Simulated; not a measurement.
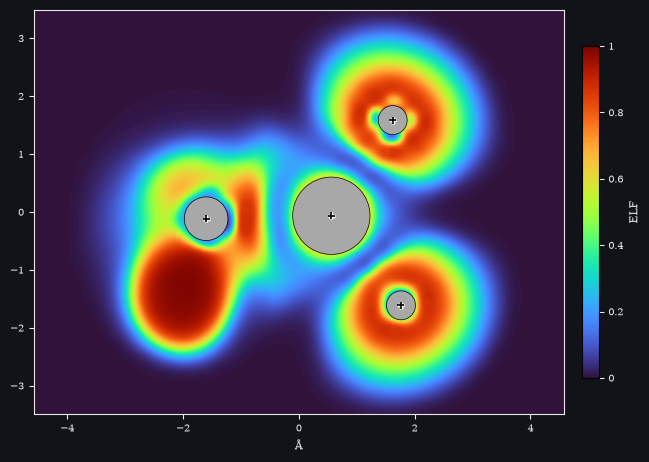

The electron localisation function on a plane through atoms (crosses mark nuclei in the plane; grey discs cover the cores).

Method: isolated molecule in a Gaussian basis; Kohn-Sham density functional theory, functional PBE0.

Candidates:
A. C$_{2}$H$_{5}$F$_{2}$InO
B. F$_{3}$H$_{2}$NbO$_{2}$
C. AlAsH$_{6}$O$_{3}$

### Which system is this?

Candidate A: C$_{2}$H$_{5}$F$_{2}$InO on the plane of atoms F3, In5 and F4, which holds C, F and In. In–F (1.96 Å): the ELF peaks at about 0.80 in the valence shell of F, 0.5 Å from its nucleus, and drops to about 0.10 between the two atoms. C–In (2.17 Å): the ELF peaks at about 0.90 in the valence shell of C, 0.6 Å from its nucleus, and drops to about 0.20 between the two atoms.

Time and hardware: 3 timed runs behind this (inputs of 8 to 11 atoms) took 7.5 to 12 s of wall time each, on 2 threads of Arm Neoverse V1 or Arm Neoverse V2. The hosts were shared, and the program was a development build.
